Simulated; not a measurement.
**C2H4OS: geometry at several levels**

Wanted for C2H4OS: geometry at several levels.

Computed with an electronic-structure code (the levels named in each step, unless a step's input says otherwise).

### Step 1. The system as given

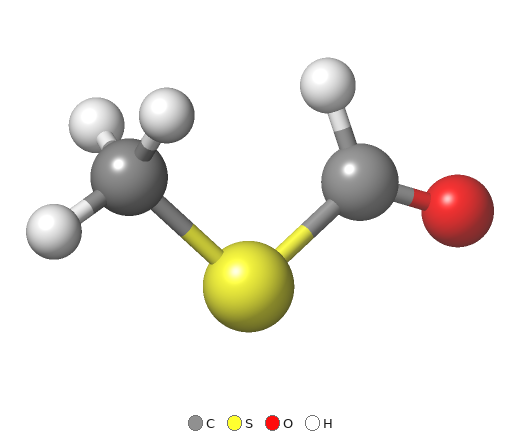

The starting structure, seen from a chosen angle (carbon grey, sulfur yellow, oxygen red, hydrogen white).

As a file:

```xyz
8

C    -1.8117    0.6683    0.1328
S    -0.5041   -0.5825   -0.0796
C     0.9111    0.4457    0.0530
O     2.0388    0.0677   -0.0262
H    -2.7582    0.1412    0.0830
H    -1.7526    1.3957   -0.6599
H    -1.7055    1.1443    1.1120
H     0.6213    1.4958    0.2203
```

### Step 2. A rough first relaxation, PBE-D4/def2-SVP

Input file input.yaml:

```yaml
crystal:
  periodic: [false, false, false]
  atoms:
    - { symbol: C, position_ang: [-1.8117, 0.66835, 0.13275] }
    - { symbol: S, position_ang: [-0.50408, -0.58245, -0.07961] }
    - { symbol: C, position_ang: [0.91111, 0.44566, 0.05302] }
    - { symbol: O, position_ang: [2.03883, 0.0677, -0.02624] }
    - { symbol: H, position_ang: [-2.75821, 0.14123, 0.08303] }
    - { symbol: H, position_ang: [-1.75257, 1.39565, -0.65992] }
    - { symbol: H, position_ang: [-1.70555, 1.14427, 1.11203] }
    - { symbol: H, position_ang: [0.62126, 1.49581, 0.22033] }
basis:
  gaussian: { orbitals: def2-SVP }
hamiltonian:
  xc: pbe
  dispersion: d4
relax:
  f_tol: 0.03
  max_steps: 200
```

Started as:

```console
$ dft run input.yaml --threads 2 --pin off --max-ram 5120MiB --backend cpu --events-out ev --progress --plain --runs-dir out
```

What it wrote, shortened:

```text
Warning: RAYON_NUM_THREADS=2 ignored (pool sized by the plan → 2); use --threads N
[...]
Functional definition: PBE
[...]
896 factors; their error is unknown
[...]
mean field -15005.20671890 eV, -551.4311760252 hartree, gradient 4.7e-5 eV, S^2 0.000000; 0 other end points of the search recorded, 0 dependent functions left out
[...]
reference -15005.20674398 eV, -551.4311769470 hartree; 20, 20 occupied and 60, 60 virtual orbitals, 896 factors
relax step   1: F+E_penalty+E_count = -15005.34888921 eV  Δ(F+E_penalty+E_count) = +0.000e0 eV  max|allowed force component| = 1.599e0 eV/Å  Δτ_max = 0.0000 Å  (27 SCF iters, accepted)
[...]
Atom 0 at    -1.817224     0.661815     0.134210 Å, force     0.008930    -0.006693    -0.013250 eV/Å
Atom 1 at    -0.511676    -0.593641    -0.087945 Å, force    -0.013317    -0.009891    -0.006616 eV/Å
Atom 2 at     0.940129     0.445027     0.053998 Å, force    -0.000736    -0.012920     0.000271 eV/Å
Atom 3 at     2.076141     0.042493    -0.026826 Å, force    -0.007781    -0.000066    -0.002522 eV/Å
Atom 4 at    -2.781923     0.122426     0.088707 Å, force     0.011728    -0.005585     0.012725 eV/Å
Atom 5 at    -1.797601     1.414438    -0.677518 Å, force     0.009866     0.003060     0.002167 eV/Å
Atom 6 at    -1.732603     1.156596     1.120767 Å, force    -0.013823     0.006628     0.002253 eV/Å
Atom 7 at     0.663847     1.527067     0.229997 Å, force     0.005132     0.025466     0.004972 eV/Å
Dipole moment:    -0.635748     0.356161     0.066903 e Å
```

Run time: 4.3 s. Hardware: 2 threads of AMD EPYC 7R43 (Zen 3), shared host; peak memory 0.16 GiB.

The steps of the relaxation:

```
step  energy from step 1 (eV)  largest force component (eV/Å)
   1                   0.0000                          1.5988
   2                  -0.0646                          0.2987
   3                  -0.0548                          0.6588
   4                  -0.0724                          0.0255
```

Step 1 is the start. Step 3 was tried and not accepted.

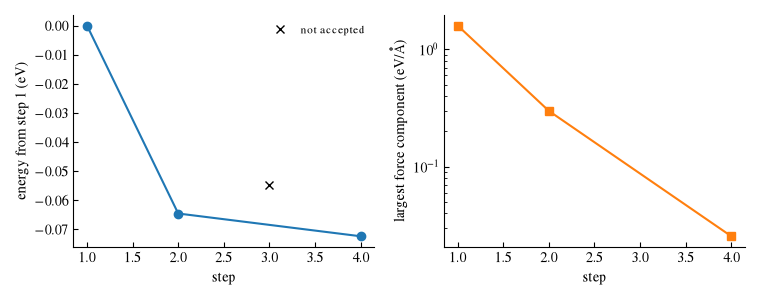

Energy and largest force along the relaxation.

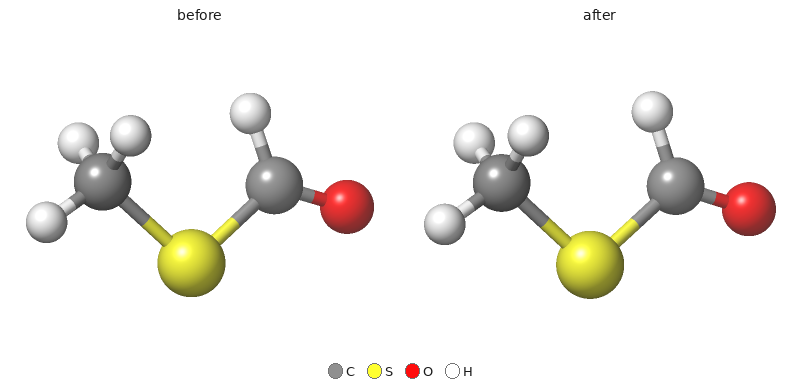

The structure before (left) and after (right) the relaxation, drawn at the same scale.

Before: Bond lengths: C1–S2 1.822 Å, S2–C3 1.754 Å, C3–O4 1.192 Å, C1–H5 1.085 Å, C1–H6 1.077 Å, C1–H7 1.094 Å, C3–H8 1.102 Å. Angles: C1–S2–C3 99.7°, S2–C1–H5 106.7°, S2–C1–H6 109.8°, S2–C1–H7 109.5°, H5–C1–H6 110.0°, H5–C1–H7 109.7°, H6–C1–H7 111.1°, S2–C3–O4 124.9°, S2–C3–H8 111.0°, O4–C3–H8 124.1°.

After: Bond lengths: C1–S2 1.825 Å, S2–C3 1.791 Å, C3–O4 1.208 Å, C1–H5 1.106 Å, C1–H6 1.107 Å, C1–H7 1.107 Å, C3–H8 1.131 Å. Angles: C1–S2–C3 99.9°, S2–C1–H5 106.5°, S2–C1–H6 111.5°, S2–C1–H7 111.2°, H5–C1–H6 108.5°, H5–C1–H7 108.7°, H6–C1–H7 110.4°, S2–C3–O4 124.3°, S2–C3–H8 111.7°, O4–C3–H8 124.0°.

### Step 3. Relaxation, HF/STO-3G

Input file input.yaml:

```yaml
crystal:
  periodic: [false, false, false]
  atoms:
    - { symbol: C, position_ang: [-1.81722393, 0.66181455, 0.13421007] }
    - { symbol: S, position_ang: [-0.5116759, -0.59364071, -0.08794467] }
    - { symbol: C, position_ang: [0.94012897, 0.44502706, 0.0539979] }
    - { symbol: O, position_ang: [2.07614108, 0.04249269, -0.02682595] }
    - { symbol: H, position_ang: [-2.78192307, 0.12242584, 0.0887069] }
    - { symbol: H, position_ang: [-1.79760056, 1.41443786, -0.67751796] }
    - { symbol: H, position_ang: [-1.73260338, 1.15659556, 1.12076655] }
    - { symbol: H, position_ang: [0.66384679, 1.52706716, 0.22999716] }
basis:
  gaussian: { orbitals: STO-3G }
hamiltonian:
  xc: hf
relax:
  f_tol: 0.002
  max_steps: 150
```

Started as:

```console
$ dft run input.yaml --threads 2 --pin off --max-ram 5120MiB --backend cpu --events-out ev --progress --plain --runs-dir out
```

What it wrote, shortened:

```text
Warning: RAYON_NUM_THREADS=2 ignored (pool sized by the plan → 2); use --threads N
[...]
Functional definition: HF
[...]
398 factors; integrals over basis functions are off by at most 1.5e-5 eV
[...]
mean field -14806.51465521 eV, -544.1293773628 hartree, gradient 4.4e-5 eV, S^2 0.000000; 0 other end points of the search recorded, 0 dependent functions left out
[...]
reference -14806.51465521 eV, -544.1293773628 hartree; 20, 20 occupied and 8, 8 virtual orbitals, 398 factors
[...]
Atom 3 at     2.050424     0.064621    -0.027677 Å, force     0.000852    -0.000029     0.000114 eV/Å
Atom 4 at    -2.764392     0.153039     0.081993 Å, force    -0.000089     0.000889    -0.000014 eV/Å
Atom 5 at    -1.763093     1.400118    -0.645581 Å, force     0.000280    -0.000336    -0.000901 eV/Å
Atom 6 at    -1.726084     1.142021     1.097364 Å, force     0.000335    -0.001057     0.000945 eV/Å
Atom 7 at     0.660899     1.521864     0.219161 Å, force     0.000486    -0.000149    -0.000035 eV/Å
Dipole moment:    -0.428480     0.277873     0.050203 e Å
```

Run time: 2.6 s. Hardware: 2 threads of AMD EPYC 7R43 (Zen 3), shared host; peak memory 0.12 GiB.

The steps of the relaxation:

```
step  E - E(step 1) (eV)  largest force component (eV/Å)
   1              0.0000                          1.6334
   2             -0.0672                          0.5391
   3             -0.0711                          0.2511
   4             -0.0744                          0.0542
   5             -0.0746                          0.0114
   6             -0.0746                          0.0072
   7             -0.0746                          0.0011
```

Step 1 is the start.

Before: Bond lengths: C1–S2 1.825 Å, S2–C3 1.791 Å, C3–O4 1.208 Å, C1–H5 1.106 Å, C1–H6 1.107 Å, C1–H7 1.107 Å, C3–H8 1.131 Å. Angles: C1–S2–C3 99.9°, S2–C1–H5 106.5°, S2–C1–H6 111.5°, S2–C1–H7 111.2°, H5–C1–H6 108.5°, H5–C1–H7 108.7°, H6–C1–H7 110.4°, S2–C3–O4 124.3°, S2–C3–H8 111.7°, O4–C3–H8 124.0°.

After: Bond lengths: C1–S2 1.799 Å, S2–C3 1.780 Å, C3–O4 1.216 Å, C1–H5 1.085 Å, C1–H6 1.087 Å, C1–H7 1.087 Å, C3–H8 1.106 Å. Angles: C1–S2–C3 98.3°, S2–C1–H5 108.2°, S2–C1–H6 112.1°, S2–C1–H7 112.1°, H5–C1–H6 108.0°, H5–C1–H7 108.0°, H6–C1–H7 108.4°, S2–C3–O4 124.0°, S2–C3–H8 114.3°, O4–C3–H8 121.7°.

### Step 4. Relaxation, HF/6-31G*

input.yaml: that of step 3 with these lines changed.

```diff
@@ -12,3 +12,3 @@
 basis:
-  gaussian: { orbitals: STO-3G }
+  gaussian: { orbitals: "6-31G*" }
 hamiltonian:
```

Started as:

```console
$ dft run input.yaml --threads 2 --pin off --max-ram 5120MiB --backend cpu --events-out ev --progress --plain --runs-dir out
```

What it wrote:

```text
Warning: RAYON_NUM_THREADS=2 ignored (pool sized by the plan → 2); use --threads N
The last accepted step is kept in <dir> (removed where the run ends without a failure and the disk answers)
Engine: dft, x86_64-unknown-linux-gnu
[... 1 set-up line as earlier in the session ...]
  exchange = exact_x
  correlation = 0
776 factors; integrals over basis functions are off by at most 4.9e-4 eV
mean field evaluation 1: about -14974.3571 eV, gradient 3.7e1 eV
mean field evaluation 2: about -14974.4361 eV, gradient 3.7e1 eV
mean field evaluation 4: about -14977.6103 eV, gradient 3.5e0 eV
mean field evaluation 8: about -14977.6947 eV, gradient 2.1e-1 eV
mean field -14977.69497778 eV, -550.4201381870 hartree, gradient 2.1e-5 eV, S^2 0.000000; 0 other end points of the search recorded, 0 dependent functions left out
the calculation of the forces begins
reference -14977.69497778 eV, -550.4201381870 hartree; 20, 20 occupied and 52, 52 virtual orbitals, 776 factors
relax step   1: F+E_penalty+E_count = -14977.69497778 eV  Δ(F+E_penalty+E_count) = +0.000e0 eV  max|allowed force component| = 2.820e0 eV/Å  Δτ_max = 0.0000 Å  (39 SCF iters, accepted)
these checks for a lower state are left out or cut short: starts, cluster_reference, orbital_swaps, neighbouring_geometries, increment
776 factors; integrals over basis functions are off by at most 4.4e-4 eV
mean field evaluation 16: about -14977.8077 eV, gradient 4.0e-1 eV
mean field -14977.80812617 eV, -550.4242963137 hartree, gradient 3.0e-5 eV, S^2 0.000000; 0 other end points of the search recorded, 0 dependent functions left out
the calculation of the forces begins
reference -14977.80812617 eV, -550.4242963137 hartree; 20, 20 occupied and 52, 52 virtual orbitals, 776 factors
relax step   2: F+E_penalty+E_count = -14977.80812617 eV  Δ(F+E_penalty+E_count) = -1.131e-1 eV  max|allowed force component| = 2.631e-1 eV/Å  Δτ_max = 0.0423 Å  (35 SCF iters, accepted)
these checks for a lower state are left out or cut short: starts, cluster_reference, orbital_swaps, neighbouring_geometries, increment
776 factors; integrals over basis functions are off by at most 4.3e-4 eV
mean field -14977.80593210 eV, -550.4242156831 hartree, gradient 2.2e-5 eV, S^2 0.000000; 0 other end points of the search recorded, 0 dependent functions left out
the calculation of the forces begins
reference -14977.80593210 eV, -550.4242156831 hartree; 20, 20 occupied and 52, 52 virtual orbitals, 776 factors
relax step   3: F+E_penalty+E_count = -14977.80593210 eV  Δ(F+E_penalty+E_count) = +2.194e-3 eV  max|allowed force component| = 4.576e-1 eV/Å  Δτ_max = 0.0246 Å  (38 SCF iters, rejected (line search))
these checks for a lower state are left out or cut short: starts, cluster_reference, orbital_swaps, neighbouring_geometries, increment
776 factors; integrals over basis functions are off by at most 4.4e-4 eV
mean field evaluation 32: about -14977.8119 eV, gradient 2.6e-5 eV
mean field -14977.81190533 eV, -550.4244351955 hartree, gradient 2.6e-5 eV, S^2 0.000000; 0 other end points of the search recorded, 0 dependent functions left out
the calculation of the forces begins
reference -14977.81190533 eV, -550.4244351955 hartree; 20, 20 occupied and 52, 52 virtual orbitals, 776 factors
relax step   4: F+E_penalty+E_count = -14977.81190533 eV  Δ(F+E_penalty+E_count) = -3.779e-3 eV  max|allowed force component| = 8.414e-2 eV/Å  Δτ_max = 0.0123 Å  (30 SCF iters, accepted)
these checks for a lower state are left out or cut short: starts, cluster_reference, orbital_swaps, neighbouring_geometries, increment
776 factors; integrals over basis functions are off by at most 4.3e-4 eV
mean field -14977.81233445 eV, -550.4244509653 hartree, gradient 1.5e-5 eV, S^2 0.000000; 0 other end points of the search recorded, 0 dependent functions left out
the calculation of the forces begins
reference -14977.81233445 eV, -550.4244509653 hartree; 20, 20 occupied and 52, 52 virtual orbitals, 776 factors
relax step   5: F+E_penalty+E_count = -14977.81233445 eV  Δ(F+E_penalty+E_count) = -4.291e-4 eV  max|allowed force component| = 9.810e-3 eV/Å  Δτ_max = 0.0050 Å  (30 SCF iters, accepted)
these checks for a lower state are left out or cut short: starts, cluster_reference, orbital_swaps, neighbouring_geometries, increment
776 factors; integrals over basis functions are off by at most 4.3e-4 eV
mean field -14977.81234056 eV, -550.4244511896 hartree, gradient 5.6e-5 eV, S^2 0.000000; 0 other end points of the search recorded, 0 dependent functions left out
the calculation of the forces begins
reference -14977.81234056 eV, -550.4244511896 hartree; 20, 20 occupied and 52, 52 virtual orbitals, 776 factors
relax step   6: F+E_penalty+E_count = -14977.81234056 eV  Δ(F+E_penalty+E_count) = -6.103e-6 eV  max|allowed force component| = 3.560e-3 eV/Å  Δτ_max = 0.0008 Å  (25 SCF iters, accepted)
these checks for a lower state are left out or cut short: starts, cluster_reference, orbital_swaps, neighbouring_geometries, increment
776 factors; integrals over basis functions are off by at most 4.3e-4 eV
mean field -14977.81234307 eV, -550.4244512821 hartree, gradient 7.3e-5 eV, S^2 0.000000; 0 other end points of the search recorded, 0 dependent functions left out
the calculation of the forces begins
reference -14977.81234307 eV, -550.4244512821 hartree; 20, 20 occupied and 52, 52 virtual orbitals, 776 factors
relax step   7: F+E_penalty+E_count = -14977.81234307 eV  Δ(F+E_penalty+E_count) = -2.518e-6 eV  max|allowed force component| = 3.442e-3 eV/Å  Δτ_max = 0.0009 Å  (25 SCF iters, accepted)
these checks for a lower state are left out or cut short: starts, cluster_reference, orbital_swaps, neighbouring_geometries, increment
776 factors; integrals over basis functions are off by at most 4.3e-4 eV
mean field -14977.81234408 eV, -550.4244513191 hartree, gradient 3.8e-5 eV, S^2 0.000000; 0 other end points of the search recorded, 0 dependent functions left out
the calculation of the forces begins
reference -14977.81234408 eV, -550.4244513191 hartree; 20, 20 occupied and 52, 52 virtual orbitals, 776 factors
relax step   8: F+E_penalty+E_count = -14977.81234408 eV  Δ(F+E_penalty+E_count) = -1.005e-6 eV  max|allowed force component| = 2.658e-3 eV/Å  Δτ_max = 0.0006 Å  (24 SCF iters, accepted)
these checks for a lower state are left out or cut short: starts, cluster_reference, orbital_swaps, neighbouring_geometries, increment
776 factors; integrals over basis functions are off by at most 4.3e-4 eV
mean field -14977.81234767 eV, -550.4244514509 hartree, gradient 1.6e-5 eV, S^2 0.000000; 0 other end points of the search recorded, 0 dependent functions left out
the calculation of the forces begins
reference -14977.81234767 eV, -550.4244514509 hartree; 20, 20 occupied and 52, 52 virtual orbitals, 776 factors
relax step   9: F+E_penalty+E_count = -14977.81234767 eV  Δ(F+E_penalty+E_count) = -3.588e-6 eV  max|allowed force component| = 7.155e-3 eV/Å  Δτ_max = 0.0044 Å  (30 SCF iters, accepted)
these checks for a lower state are left out or cut short: starts, cluster_reference, orbital_swaps, neighbouring_geometries, increment
776 factors; integrals over basis functions are off by at most 4.3e-4 eV
mean field -14977.81233455 eV, -550.4244509691 hartree, gradient 1.6e-5 eV, S^2 0.000000; 0 other end points of the search recorded, 0 dependent functions left out
the calculation of the forces begins
reference -14977.81233455 eV, -550.4244509691 hartree; 20, 20 occupied and 52, 52 virtual orbitals, 776 factors
relax step  10: F+E_penalty+E_count = -14977.81233455 eV  Δ(F+E_penalty+E_count) = +1.311e-5 eV  max|allowed force component| = 2.127e-2 eV/Å  Δτ_max = 0.0038 Å  (29 SCF iters, rejected (line search))
these checks for a lower state are left out or cut short: starts, cluster_reference, orbital_swaps, neighbouring_geometries, increment
776 factors; integrals over basis functions are off by at most 4.3e-4 eV
mean field evaluation 64: about -14977.7068 eV, gradient 4.1e-1 eV
mean field -14977.81234991 eV, -550.4244515333 hartree, gradient 6.7e-5 eV, S^2 0.000000; 0 other end points of the search recorded, 0 dependent functions left out
the calculation of the forces begins
reference -14977.81234991 eV, -550.4244515333 hartree; 20, 20 occupied and 52, 52 virtual orbitals, 776 factors
relax step  11: F+E_penalty+E_count = -14977.81234991 eV  Δ(F+E_penalty+E_count) = -2.243e-6 eV  max|allowed force component| = 5.342e-4 eV/Å  Δτ_max = 0.0013 Å  (25 SCF iters, accepted)
776 factors; integrals over basis functions are off by at most 4.3e-4 eV
mean field -14977.81234991 eV, -550.4244515333 hartree, gradient 6.7e-5 eV, S^2 0.000000; 1 other end points of the search recorded, 0 dependent functions left out
the calculation of the forces begins
reference -14977.81234991 eV, -550.4244515333 hartree; 20, 20 occupied and 52, 52 virtual orbitals, 776 factors
Total energy: -14977.81234991 eV, -550.4244515333 hartree
Atom 0 at    -1.818292     0.661461     0.137156 Å, force    -0.000030     0.000045     0.000081 eV/Å
Atom 1 at    -0.503281    -0.570720    -0.072488 Å, force    -0.000115    -0.000245    -0.000050 eV/Å
Atom 2 at     0.930873     0.458465     0.053690 Å, force    -0.000534     0.000029     0.000013 eV/Å
Atom 3 at     2.031850     0.040676    -0.030451 Å, force     0.000292    -0.000018     0.000003 eV/Å
Atom 4 at    -2.754416     0.123577     0.077226 Å, force     0.000068    -0.000106    -0.000000 eV/Å
Atom 5 at    -1.796538     1.403042    -0.649785 Å, force     0.000139     0.000048     0.000235 eV/Å
Atom 6 at    -1.759873     1.143757     1.103432 Å, force    -0.000197     0.000021    -0.000189 eV/Å
Atom 7 at     0.708767     1.515962     0.216609 Å, force     0.000378     0.000226    -0.000092 eV/Å
Dipole moment:    -0.701711     0.491829     0.087311 e Å
```

Run time: 7.8 s. Hardware: 2 threads of AMD EPYC 7R43 (Zen 3), shared host; peak memory 0.14 GiB.

The steps of the relaxation:

```
step  E - E(step 1) (eV)  largest force component (eV/Å)
   1              0.0000                          2.8196
   2             -0.1131                          0.2631
   3             -0.1110                          0.4576
   4             -0.1169                          0.0841
   5             -0.1174                          0.0098
   6             -0.1174                          0.0036
   7             -0.1174                          0.0034
   8             -0.1174                          0.0027
   9             -0.1174                          0.0072
  10             -0.1174                          0.0213
  11             -0.1174                          0.0005
```

Step 1 is the start. Steps 3, 10 were tried and not accepted.

Before: Bond lengths: C1–S2 1.825 Å, S2–C3 1.791 Å, C3–O4 1.208 Å, C1–H5 1.106 Å, C1–H6 1.107 Å, C1–H7 1.107 Å, C3–H8 1.131 Å. Angles: C1–S2–C3 99.9°, S2–C1–H5 106.5°, S2–C1–H6 111.5°, S2–C1–H7 111.2°, H5–C1–H6 108.5°, H5–C1–H7 108.7°, H6–C1–H7 110.4°, S2–C3–O4 124.3°, S2–C3–H8 111.7°, O4–C3–H8 124.0°.

After: Bond lengths: C1–S2 1.814 Å, S2–C3 1.770 Å, C3–O4 1.181 Å, C1–H5 1.081 Å, C1–H6 1.082 Å, C1–H7 1.082 Å, C3–H8 1.093 Å. Angles: C1–S2–C3 100.6°, S2–C1–H5 106.5°, S2–C1–H6 111.5°, S2–C1–H7 111.5°, H5–C1–H6 108.6°, H5–C1–H7 108.5°, H6–C1–H7 110.1°, S2–C3–O4 123.0°, S2–C3–H8 114.1°, O4–C3–H8 122.9°.

[end of part 1 of 3]
